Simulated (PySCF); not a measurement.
## Electronic structure of C$_{5}$H$_{8}$F$_{2}$Ge (SMILES [CH3][GeH2][C]#CCC(F)F) in real space

```yaml
atoms:
  - { symbol: C, position_ang: [3.0002, -0.6523, 0.4597] }
  - { symbol: Ge, position_ang: [2.1665, 0.4209, -0.9554] }
  - { symbol: C, position_ang: [0.2890, 0.4929, -0.6751] }
  - { symbol: C, position_ang: [-0.8972, 0.5344, -0.4687] }
  - { symbol: C, position_ang: [-2.3223, 0.5742, -0.2004] }
  - { symbol: C, position_ang: [-2.6916, -0.4116, 0.9029] }
  - { symbol: F, position_ang: [-4.0406, -0.5043, 1.0189] }
  - { symbol: F, position_ang: [-2.2401, 0.0108, 2.1070] }
  - { symbol: H, position_ang: [2.6215, -1.6715, 0.4403] }
  - { symbol: H, position_ang: [4.0793, -0.6865, 0.3347] }
  - { symbol: H, position_ang: [2.7814, -0.2275, 1.4363] }
  - { symbol: H, position_ang: [2.6627, 1.8364, -0.9703] }
  - { symbol: H, position_ang: [2.3791, -0.1684, -2.3197] }
  - { symbol: H, position_ang: [-2.6147, 1.5792, 0.1166] }
  - { symbol: H, position_ang: [-2.8855, 0.3070, -1.0985] }
  - { symbol: H, position_ang: [-2.2955, -1.4247, 0.7326] }
```

Geometry: GFN2-xTB.

The calculation used wB97X-D/def2-SVPD, SCF density, gas phase in PySCF.

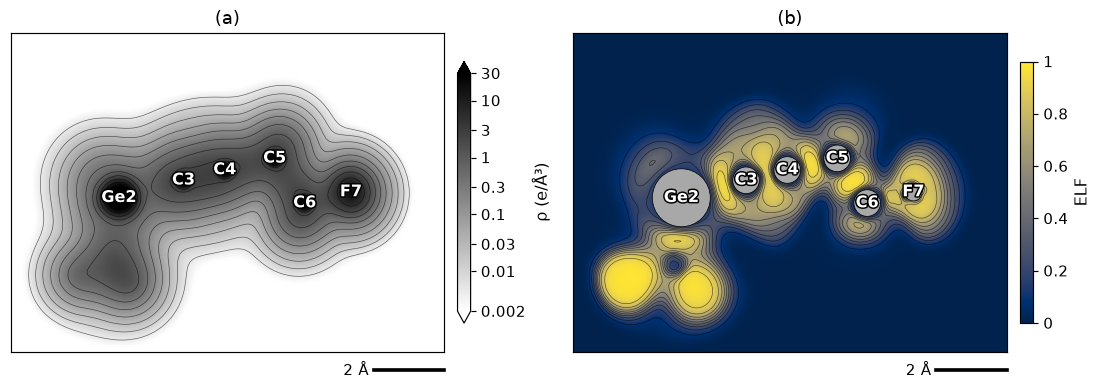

Figure 1. (a) total electron density; (b) electron localisation function on the plane of atoms C4, C5 and C6. Grey discs cover the atomic cores in the ELF map.

**Describe what can be read from this map.**

- Atoms in the plane: Ge, C and F.
- C–C (1.20 Å): ρ at the midpoint is about 2.7 e/Å³; the ELF peaks at about 0.85 between the atoms (a multiple bond).
- C–F (1.36 Å): the density is about 2.2 e/Å³ at the midpoint, with its minimum of 1.7 e/Å³ about 0.5 Å from C; the ELF peaks at about 0.85 between the atoms: a polar covalent bond.
- C–Ge (1.90 Å): ρ at the midpoint is about 0.9 e/Å³; the ELF peaks at about 0.95 in the valence shell of C, 0.7 Å from its nucleus, and is about 0.60 at the midpoint.
- The ELF also peaks beside F7, away from the bonds: lone-pair regions.

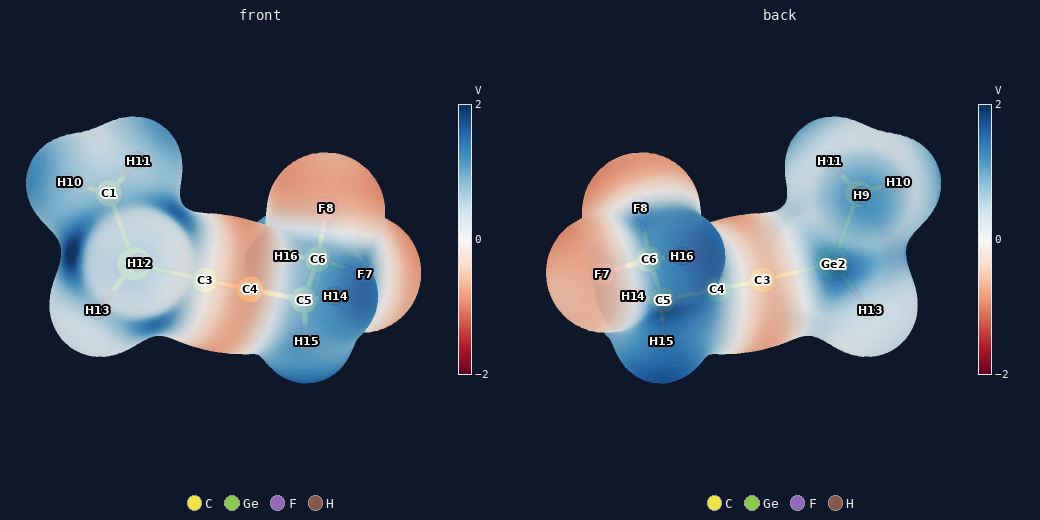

Figure 2. The electrostatic potential painted on the density surface at 0.004 e/bohr³, seen from the front and from behind; the colour scale runs from red (negative) to blue (positive).

**Where is the surface potential most negative and most positive?**

The most negative region (about −0.9 V) lies over F7 and F8, the most positive (about +1.8 V) over Ge2 and C6.

Time and hardware: the TDDFT wB97X-D/def2-SVPD run behind this (16 atoms in its input) took 2.2 min of wall time on one thread of Arm Neoverse N1, with a peak memory of 1.2 GiB. The host was shared with other jobs.
